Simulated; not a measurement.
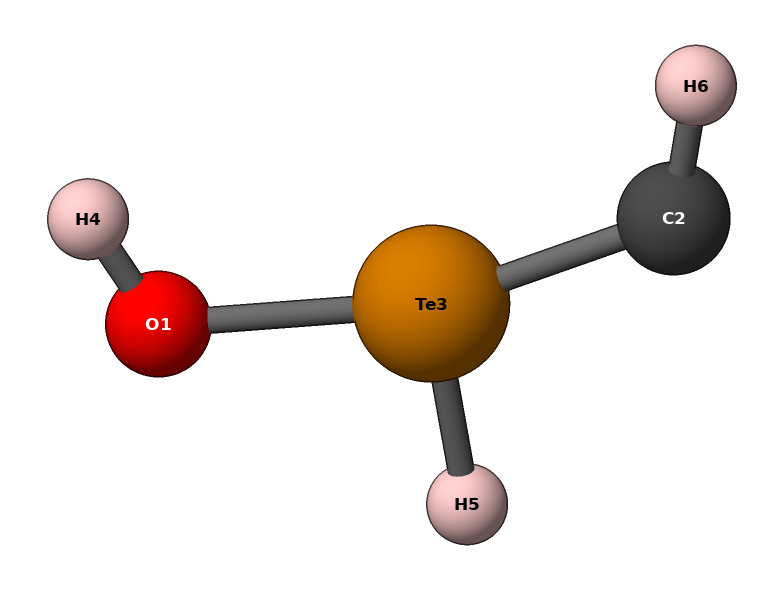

The questions are on Mulliken charges. Charge +1, singlet. The geometry was computed by an optimisation with PBE-D4/def2-SVP. No frequency run is at hand to confirm it as a minimum. Properties computed with RKS PBE-D4/def2-SVP, core potentials on Te.

Question: Which atom carries the highest charge (most positive or least negative)?

Answer: Te3 (0.76 e).

Question: And the lowest?

Answer: O1 (−0.31 e).

Give the Mulliken charges atom by atom.

| atom | value (e) |
| --- | --- |
| O1 | −0.31 |
| C2 | −0.06 |
| Te3 | 0.76 |
| H4 | 0.25 |
| H5 | 0.18 |
| H6 | 0.19 |

Mulliken values depend strongly on the basis set and can even reverse the polarity of a bond.

The run behind this (6 atoms in its input) took 10 s on 2 threads of Arm Neoverse V1. The host was shared, so the time is rough. The program was a development build.
